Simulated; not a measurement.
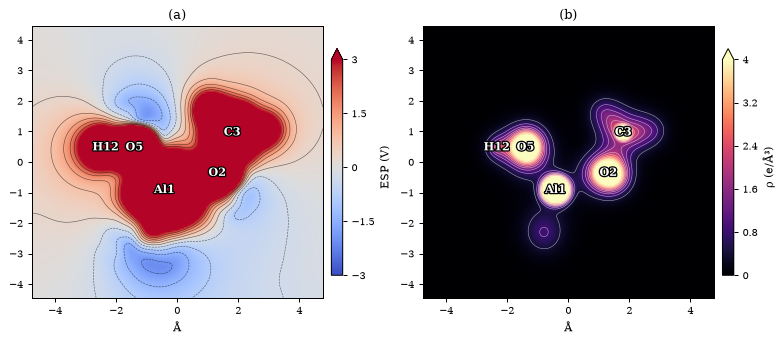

Figure 1: CH7AlO3. (a) electrostatic potential; (b) total electron density on the plane of atoms O2, Al1 and O5.

A transition-state structure; geometry: PBE0-D4/def2-TZVP.

Method: RKS PBE0-D4/def2-TZVPP.

```xyz
12

Al   -0.3584    0.8407    0.4582
O     0.3965   -0.8152    0.4637
C     0.6439   -1.6586   -0.6502
O    -1.4164    1.2167    1.7248
O    -0.5671    1.3038   -1.1643
H     1.2107    0.0537    0.7877
H     1.2962    1.0798    1.0259
H     0.8802   -1.0776   -1.5459
H     1.4716   -2.3301   -0.4148
H    -0.2478   -2.2574   -0.8465
H    -2.3057    1.5448    1.6179
H    -1.0036    2.0998   -1.4565
```

**Read the bonding off the picture.**

The section cuts through Al, O, C and H sites. C–O (1.42 Å): the density is about 2 e/Å³ at the midpoint, with its minimum of 1.7 e/Å³ about 0.5 Å from C. Al–O (1.70 Å): the density is about 0.89 e/Å³ at the midpoint. O–H (0.95 Å): ρ is about 3.8 e/Å³ halfway. Al–O (1.82 Å): the density is about 0.69 e/Å³ at the midpoint. Outside the dense part of the molecule the potential is most negative (−2.1 V) near O4, which lies off the plane.

The PBE0-D4/def2-TZVPP run behind this (12 atoms in its input) took 2.7 s on 8 threads of Arm Neoverse V2. The command was `dft run in.yaml --threads 8 --pin off --events-out ev --progress --plain --max-ram 19148MiB`. The host was shared, and the program was a development build.
